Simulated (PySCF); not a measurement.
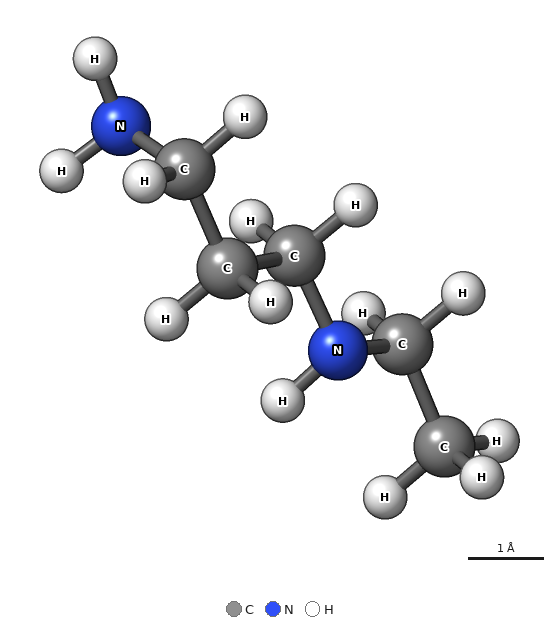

**Figure 1.** The structure (ball-and-stick view, seen at a tilt).

**Excited-state calculation, with input and output: C$_{5}$H$_{14}$N$_{2}$**

System: C$_{5}$H$_{14}$N$_{2}$ (n-ethyl-1,3-propanediamine).
Method: TDDFT HCTH407/def2-SVPD, vertical, gas phase, core orbitals frozen in the response (PySCF 2.14.0).

The geometry comes from this level: GFN2-xTB. It belongs to a series of runs on one base structure; here: HCTH407/def2-SVPD; 1 states.

Log:
```
coarse grid: 16240 points
cycle   1  E = -308.1044980430  dE =  2.768e-01  |g| = 6.620e-01  |ddm| = 6.336e+00
cycle   2  E = -307.8815332776  dE =  2.230e-01  |g| = 1.148e+00  |ddm| = 5.697e+00
cycle   3  E = -308.2268029396  dE = -3.453e-01  |g| = 1.078e-01  |ddm| = 4.139e+00
cycle   4  E = -308.2290584695  dE = -2.256e-03  |g| = 4.921e-02  |ddm| = 3.241e-01
cycle   5  E = -308.2295974776  dE = -5.390e-04  |g| = 9.042e-03  |ddm| = 1.292e-01
cycle   6  E = -308.2296134906  dE = -1.601e-05  |g| = 3.940e-03  |ddm| = 4.742e-02
cycle   7  E = -308.2296170002  dE = -3.510e-06  |g| = 1.098e-03  |ddm| = 1.209e-02
final grid: 153232 points
cycle   8  E = -308.2621663420  dE = -1.553e-04  |g| = 7.330e-03  |ddm| = 3.532e-01
cycle   9  E = -308.2621492807  dE =  1.706e-05  |g| = 1.101e-02  |ddm| = 3.156e-02
cycle  10  E = -308.2621819850  dE = -3.270e-05  |g| = 4.995e-04  |ddm| = 1.480e-02
cycle  11  E = -308.2621820365  dE = -5.153e-08  |g| = 2.586e-04  |ddm| = 1.801e-03
cycle  12  E = -308.2621820498  dE = -1.332e-08  |g| = 8.921e-05  |ddm| = 7.623e-04
cycle  13  E = -308.2621820516  dE = -1.790e-09  |g| = 1.946e-05  |ddm| = 2.748e-04
cycle  14  E = -308.2621820517  dE = -8.572e-11  |g| = 7.241e-06  |ddm| = 7.552e-05
```

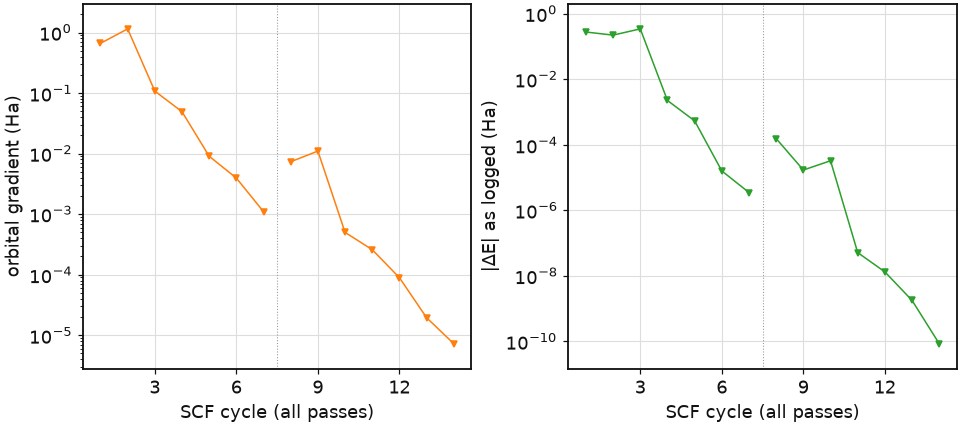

**Figure 2.** Convergence of the self-consistent field: orbital gradient and size of the energy change against the SCF cycle. The dotted line marks the change from a coarse to the final integration grid. The first 7 cycles use a coarse grid, the final grid takes over at cycle 8, and the field converges after 14 cycles in all.

```
converged SCF energy = -308.2621820517

Static polarisability (au): isotropic 85.453, principal 73.735 79.967 102.656

Singlet excitations
state   eV       nm        f      main configurations
  1   4.6752    265.2   0.00339   H->L 0.99

Triplet excitations (Tamm-Dancoff, eV): 4.6981 4.9851 5.3369 5.4292 5.6396
```

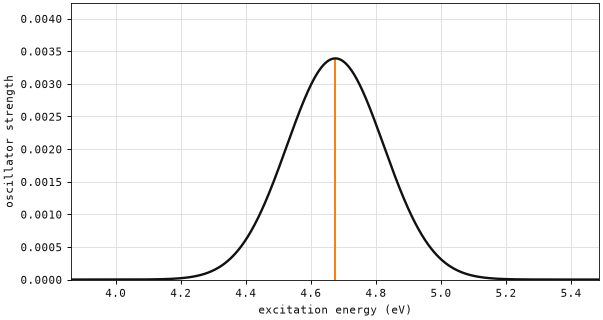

**Figure 3.** Computed excitations as sticks (degenerate states added up, dark ones marked on the axis), with a Gaussian envelope of 0.35 eV full width at half maximum, scaled to the tallest. Of the 1 states the lowest lies at 4.68 eV (f = 0.003); the strongest line is at 4.68 eV, or 265 nm (f = 0.003).

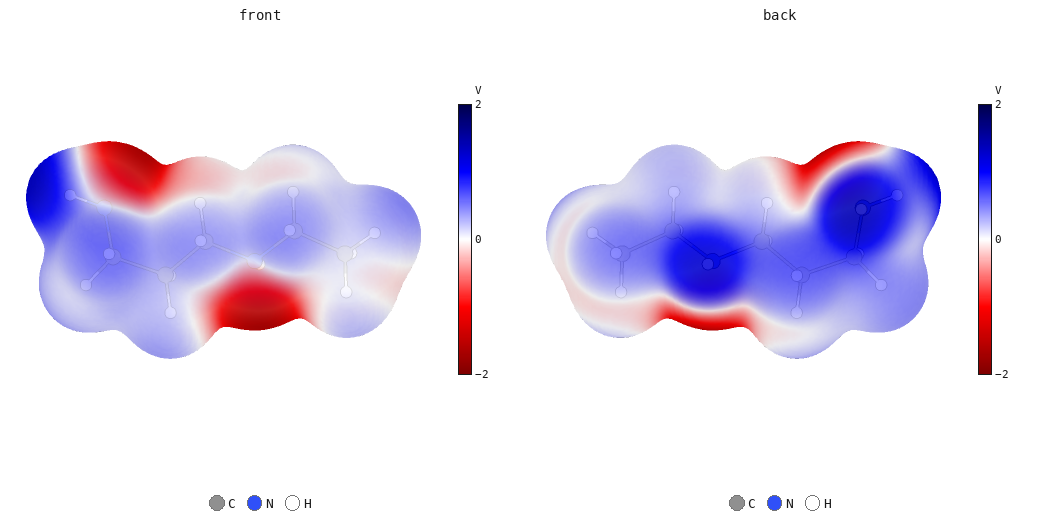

**Figure 4.** The electrostatic potential painted on the density surface at 0.002 e/bohr³, seen at a tilt and from behind; the colour scale runs from red (negative) to blue (positive). Its dipole moment is 1.43 D.

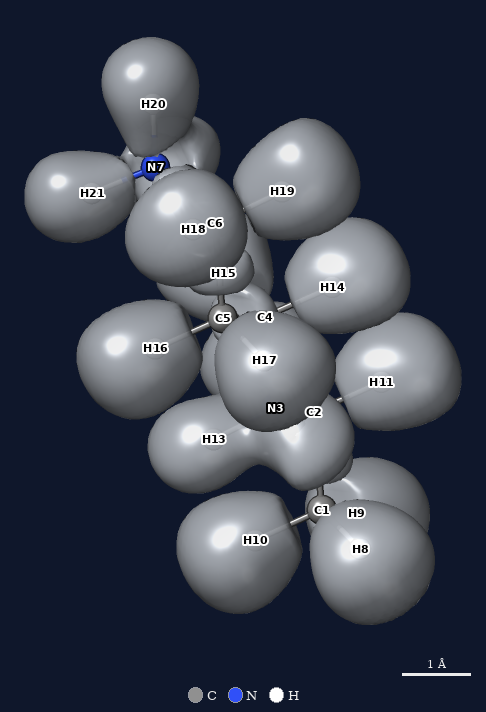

**Figure 5.** Isosurface of the electron localisation function at 0.75 (grey), seen at an oblique angle. Only the valence region is drawn (cores and ρ < 0.01 e/Å³ removed). Values along the shortest contacts: C–N (1.45 Å): the ELF peaks at about 0.95 between the atoms (localised, shared-pair bonding).

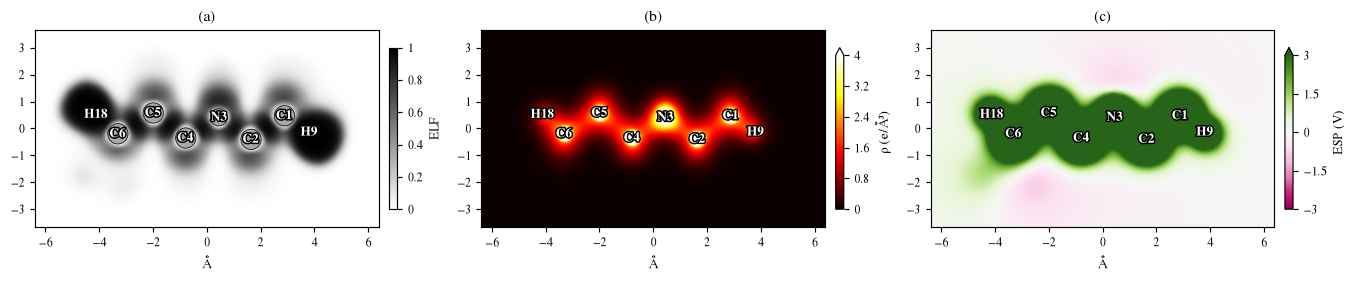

**Figure 6.** (a) ELF; (b) total electron density; (c) electrostatic potential on the plane of atoms N3, C4 and C5. Grey discs, where drawn, cover atomic cores. Atoms in the plane: C, N and H. C–C (1.52 Å): ρ is about 1.7 e/Å³ halfway; the ELF peaks at about 0.95 between the atoms, as expected for localised, shared-pair bonding.

This output came from the following input.

Input file:
```
{"job": {"kind": "uv", "xc": "HCTH407", "basis": "def2-SVPD", "nstates": 1, "ntriplets": 5, "tda": false}, "charge": 0, "multiplicity": 1}
C     -3.506930    -0.072588    -0.037941
C     -2.158008     0.633611    -0.031376
N     -1.083573    -0.330970    -0.166517
C      0.237717     0.269457    -0.159198
C      1.310573    -0.806354    -0.295679
C      2.713150    -0.206061    -0.364296
N      3.026331     0.498839     0.869613
H     -3.597392    -0.681643    -0.933279
H     -4.314321     0.655069    -0.020925
H     -3.604612    -0.719860     0.831501
H     -2.094840     1.313780    -0.887021
H     -2.061307     1.244578     0.885824
H     -1.148506    -1.011942     0.586179
H      0.294326     0.948065    -1.016156
H      0.434915     0.862990     0.749332
H      1.251352    -1.486480     0.558310
H      1.118663    -1.385790    -1.199591
H      3.432652    -1.011744    -0.594501
H      2.755544     0.523534    -1.177833
H      3.940287     0.933530     0.807368
H      3.045060    -0.153078     1.647541
```

The first line tells a small driver script what to run in PySCF; the rest is the geometry in Å.

Command:
```bash
OMP_NUM_THREADS=1 python <driver script> task.json out
```

Results in brief:

| quantity | value |
| --- | --- |
| outcome | converged |
| total energy | −308.262182 hartree |
| HOMO | −4.96 eV |
| LUMO | −0.32 eV |
| dipole moment | 1.43 D |
| mean polarisability | 85.45 a.u. |
| lowest singlet excitation | 4.68 eV |
| hardware | 1 CPU thread, shared host |
| wall time | 74 s |
| peak memory | 0.8 GiB |

Settings chosen away from the usual ones: HCTH407/def2-SVPD; 1 states.

Hardware: one thread of Intel Xeon Platinum 8375C. The machine was shared with other jobs.
